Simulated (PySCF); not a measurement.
**C₅H₆O: density, localisation and related maps**

```json
{"atom": "C", "x (Å)": "2.2690", "y (Å)": "0.8035", "z (Å)": "0.3407"}
{"atom": "C", "x (Å)": "1.4173", "y (Å)": "-0.0367", "z (Å)": "0.3232"}
{"atom": "C", "x (Å)": "0.3893", "y (Å)": "-1.0535", "z (Å)": "0.2769"}
{"atom": "C", "x (Å)": "-0.8265", "y (Å)": "-0.6272", "z (Å)": "-0.5394"}
{"atom": "C", "x (Å)": "-1.3567", "y (Å)": "0.7409", "z (Å)": "-0.2114"}
{"atom": "O", "x (Å)": "-1.3214", "y (Å)": "-1.3543", "z (Å)": "-1.3590"}
{"atom": "H", "x (Å)": "3.0218", "y (Å)": "1.5332", "z (Å)": "0.3636"}
{"atom": "H", "x (Å)": "0.0471", "y (Å)": "-1.2639", "z (Å)": "1.2956"}
{"atom": "H", "x (Å)": "0.7962", "y (Å)": "-1.9746", "z (Å)": "-0.1483"}
{"atom": "H", "x (Å)": "-2.2162", "y (Å)": "0.9708", "z (Å)": "-0.8351"}
{"atom": "H", "x (Å)": "-0.5735", "y (Å)": "1.4793", "z (Å)": "-0.3698"}
{"atom": "H", "x (Å)": "-1.6452", "y (Å)": "0.7818", "z (Å)": "0.8371"}
```

Geometry: GFN2-xTB.

Method: PySCF 2.14.0, PBE0/pcSseg-1, SCF density, gas phase, non-relativistic.

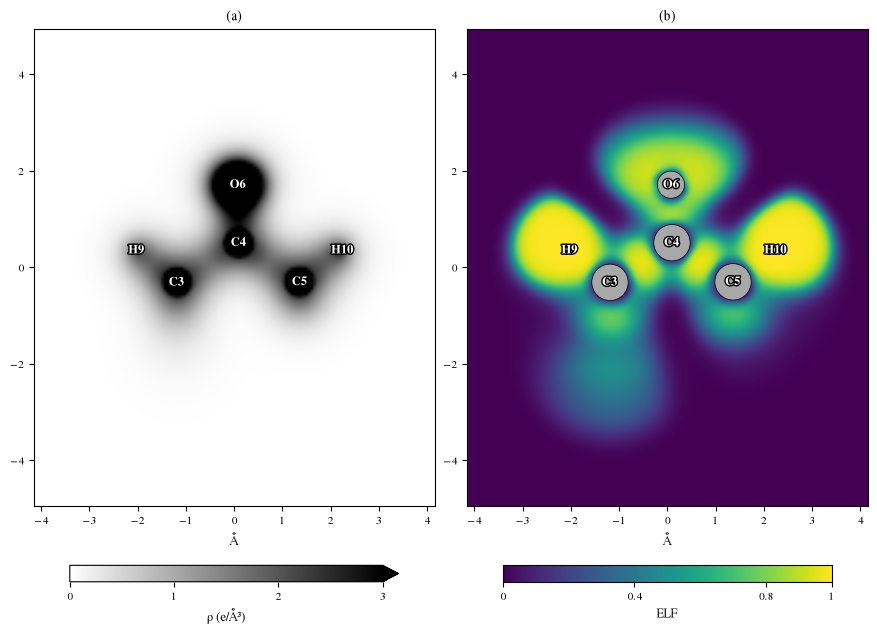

Figure 1. (a) total electron density; (b) ELF on the plane of atoms C5, C4 and O6. Grey discs cover the atomic cores in the ELF map.

What does the map show?

The section cuts through C, O and H sites. C–O (1.20 Å): the density is about 3.3 e/Å³ at the midpoint; the ELF peaks at about 0.85 between the atoms (a multiple bond). The ELF also peaks beside O6, away from the bonds: lone-pair regions.

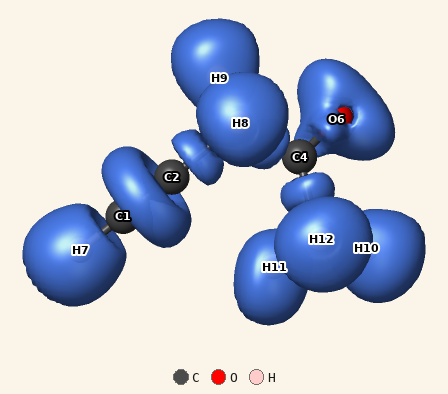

Figure 2. Isosurface of the ELF at 0.75 (blue), seen across its widest extent. Only the valence region is drawn (cores and ρ < 0.01 e/Å³ removed).

Describe the localisation domains.

At this value the surface marks out four regions between bonded C–C atoms (shared pairs), six regions around hydrogen nuclei and one region on O in which the atom's valence shell and bonds are merged.


C–C (1.20 Å): the ELF peaks at about 0.85 between the atoms; a short, multiple covalent bond.

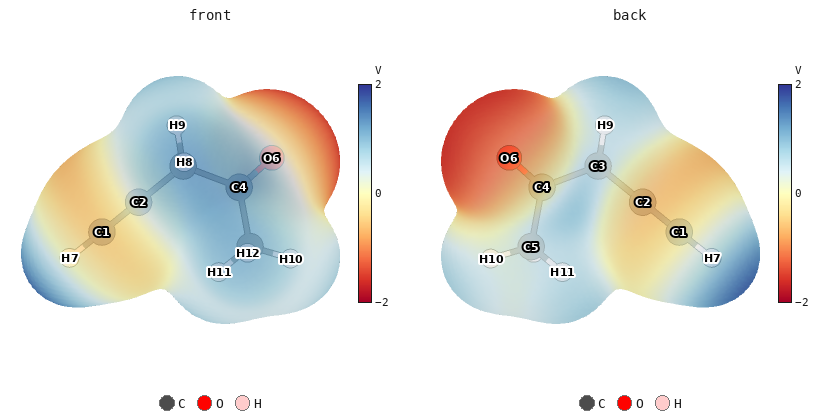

Figure 3. The molecular electrostatic potential painted on the density surface at 0.002 e/bohr³, seen from the front and from behind; the colour scale runs from red (negative) to blue (positive).

Where is the surface potential most negative and most positive?

The most negative region (about −1.6 V, or −37 kcal/mol for a unit charge) lies over O6, the most positive (about +1.7 V, or +39 kcal/mol for a unit charge) over H7. O6 is a likely acceptor of a hydrogen bond.

What dipole moment does the calculation give?

Its dipole moment is 2.56 D.

Run time: the PBE0/pcSseg-1 NMR shielding run behind this (12 atoms in its input) took 33 s of wall time on one thread of Intel Xeon at 2.7 GHz, with a peak memory of 0.63 GiB. The host was shared with other jobs, which can slow a run.
